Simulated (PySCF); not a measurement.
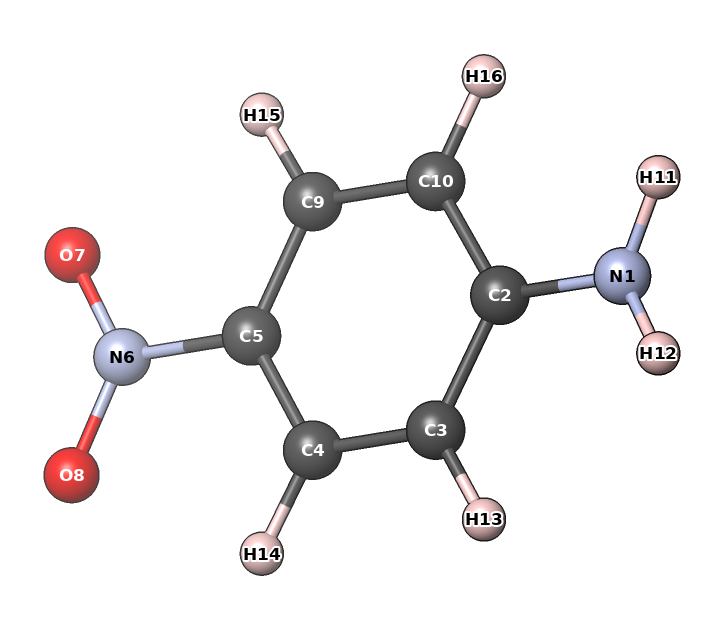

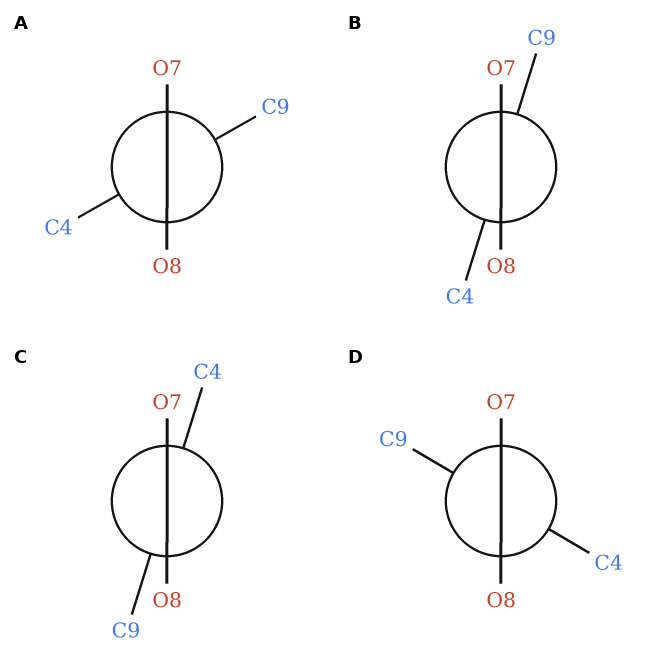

Distant atoms are faded towards the background colour. Bonds that would overlap in a projection are set slightly apart. The geometry was computed by an optimisation with PBE0-D3(BJ)/def2-SVP. No frequency run is at hand to confirm it as a minimum.

### Which Newman projection shows the view along N6–C5, with N6 in front?

B. The torsion angle O7–N6–C5–C4 is 180°, antiperiplanar (anti).

Run time: the PBE0-D3(BJ)/def2-SVP geometry optimisation behind this took 4.4 min (wall time) on one thread of Arm Neoverse V1. Shared host.
